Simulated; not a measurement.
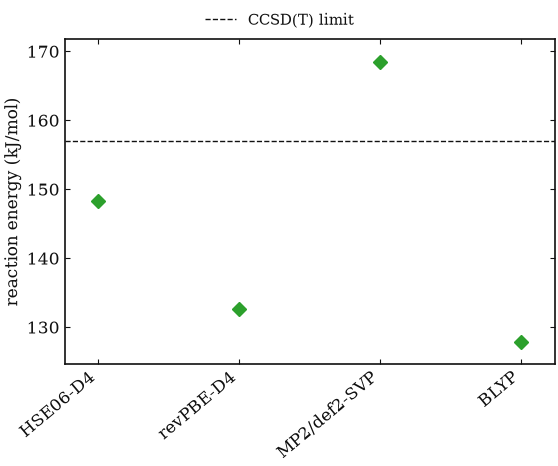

Electronic reaction energy of BSiSbH₆ ([BH2][SbH][SiH3]) + CH₄F₂Si (FC[SiH2]F) → SiSbH₄F ([F][SbH][SiH3]) + CH₆BFSi (B[SiH2]CF) (SMILES in brackets) at several levels (functionals in def2-TZVPP unless a basis is named), isolated molecules at PBE0-D4 triple-zeta geometries, minima by their frequencies, no zero-point or thermal terms. The line is frozen-core CCSD(T) at the basis limit (MP2 extrapolated from triple and quadruple zeta, plus CCSD(T) less MP2 in a smaller set). No dispersion term is added to BLYP. The distance of MP2/def2-SVP to the limit includes basis error. Core potentials past Kr. The limit lies 7.2 kJ/mol from CCSD(T)/def2-TZVPP, so the line itself is uncertain by a part of that.

> What range do the values span, the line included?

From 127.9 kJ/mol (BLYP) to 168.5 kJ/mol (MP2/def2-SVP).

> Give the values.

| level | kJ/mol | less CCSD(T) limit |
| --- | --- | --- |
| HSE06-D4 | 148.3 | −8.7 |
| revPBE-D4 | 132.7 | −24.3 |
| MP2/def2-SVP | 168.5 | 11.5 |
| BLYP | 127.9 | −29.1 |
| CCSD(T) limit | 157.0 | 0.0 |

Note: outer-core shells are correlated without core-valence functions, which makes the correlated values less sure; spin-orbit coupling is left out, and with Sb it can shift these values; one conformer of each flexible molecule.
